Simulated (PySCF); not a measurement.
# C3H6FO (SMILES [CH2]C(C)(O)F) (doublet): what the fields show

The calculation's input:

```
{"job": {"kind": "epr"}, "charge": 0, "multiplicity": 2}
C     -0.030474     0.162733     0.355123
C      1.182248    -0.261819    -0.447256
O     -0.098081     1.541904     0.305350
F      0.182615    -0.233522     1.670957
C     -1.303969    -0.474716    -0.092710
H      2.067471     0.239592    -0.030069
H      1.317617    -1.349494    -0.386555
H      1.066701     0.035104    -1.498203
H     -0.914951     1.811020     0.743465
H     -1.672158    -1.369119     0.412425
H     -1.766462    -0.139783    -1.023389
```

Command:

```sh
OMP_NUM_THREADS=1 python cluster_run.py task.json out
```

Geometry: PBE0-D3(BJ)/def2-SVP.

The calculation used UKS B3LYP, IGLO-III on C F O, pcH-1 on H, non-relativistic, mean-field spin-orbit, GIAO (PySCF 2.14.0, density-fitted response routines).

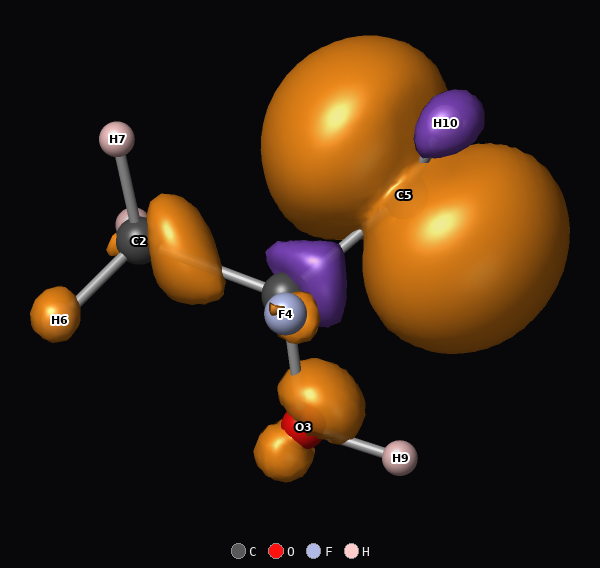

Figure 1. Isosurfaces of the spin density (α minus β) at +0.02 (orange) and −0.02 e/Å³ (purple), seen across its widest extent.

**Describe the spin distribution.**

The unpaired spin (1 electron) lies mostly on C5 (about 0.8), in electrons by Hirshfeld's partition.

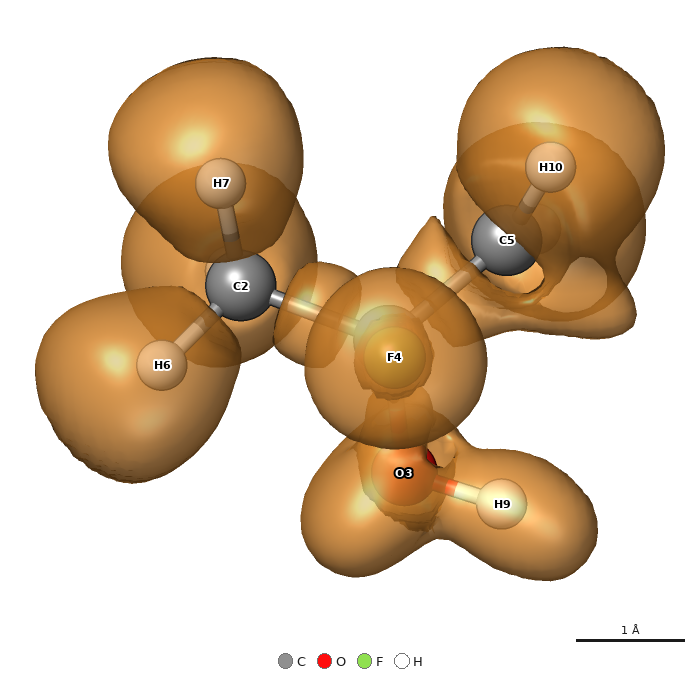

Figure 2. Isosurface of the electron localisation function at 0.75 (orange), seen across its widest extent. Only the valence region is drawn (cores and ρ < 0.01 e/Å³ removed).

**Describe the localisation domains.**

At this value the surface marks out one region between bonded C–C atoms (shared pairs), three regions around hydrogen nuclei, one region on F in which the atom's valence shell and bonds are merged, one joined region spread over several atoms (C, H), in which their bonds and any lone pairs are merged and one joined region spread over several atoms (H, O), in which their bonds and any lone pairs are merged.


C–O (1.38 Å): the ELF peaks at about 0.90 between the atoms, as expected for a shared but strongly polarised pair. C–F (1.39 Å): the ELF peaks at about 0.85 between the atoms, as expected for a polar covalent bond.

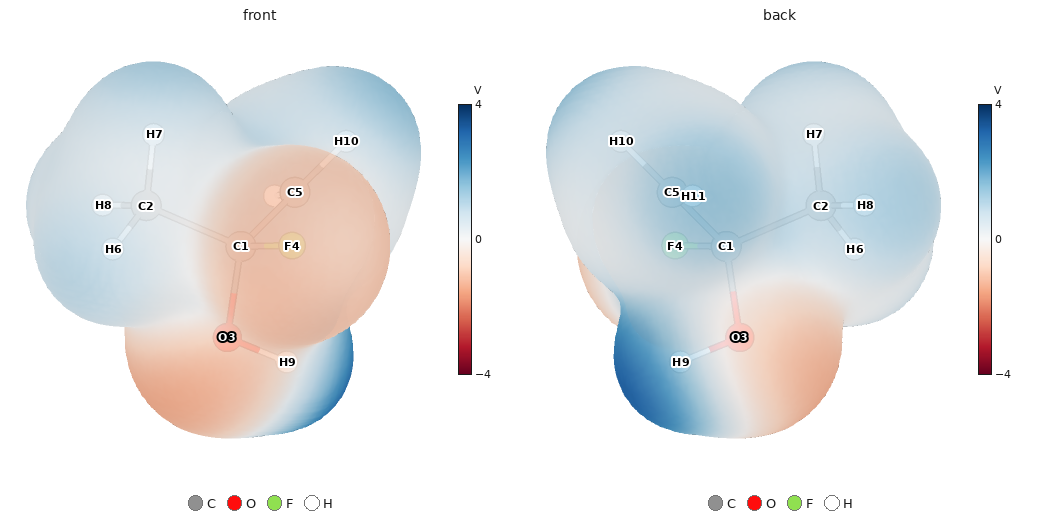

Figure 3. The electrostatic potential painted on the density surface at 0.004 e/bohr³, seen from the front and from behind; the colour scale runs from red (negative) to blue (positive).

**Where is the surface potential most negative and most positive?**

The most negative region (about −1.4 V, or −32 kcal/mol for a unit charge) lies over O3, the most positive (about +3.1 V, or +71 kcal/mol for a unit charge) over H9. O3 is a likely acceptor of a hydrogen bond.

Time and hardware: the PySCF run behind this (11 atoms in its input) took 15 s of wall time on one thread of AMD EPYC 9R45, with a peak memory of 0.95 GiB. The host was shared, so the time is rough.
